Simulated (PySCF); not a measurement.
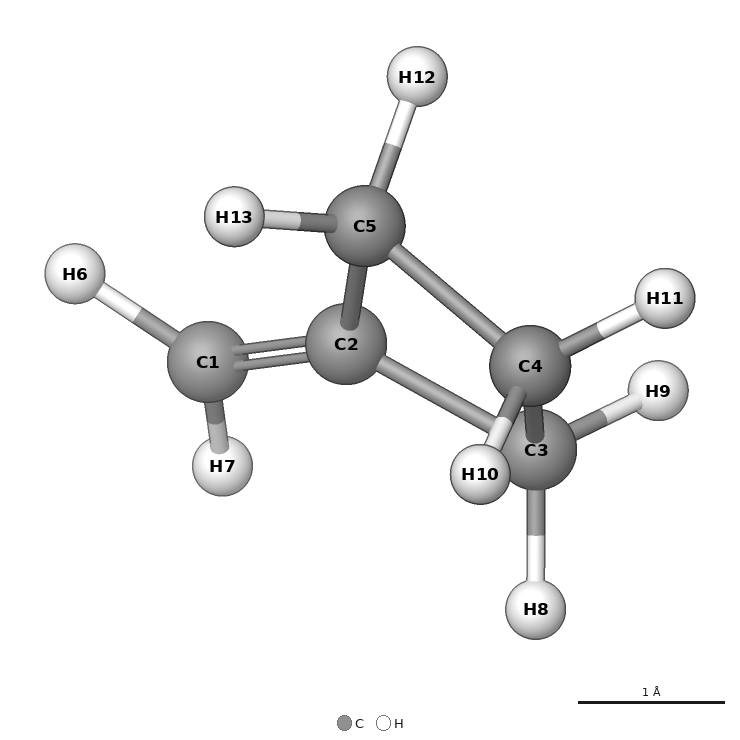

The atoms are numbered. The computed structure is the end point of a PBE0-D3(BJ)/def2-SVP optimisation. No frequency run is at hand to confirm it as a minimum.

### Describe the coordination of atom 1.

C1 has 3 neighbours (C2 at 1.33, H6 at 1.09, H7 at 1.09 Å); the arrangement is trigonal planar.

### What is the dihedral angle C1–C2–C5–C4?

162° in size, that is anti.

The PBE0-D3(BJ)/def2-SVP geometry optimisation behind this (13 atoms in its input) took 32 s of wall time on one thread (processor not recorded).
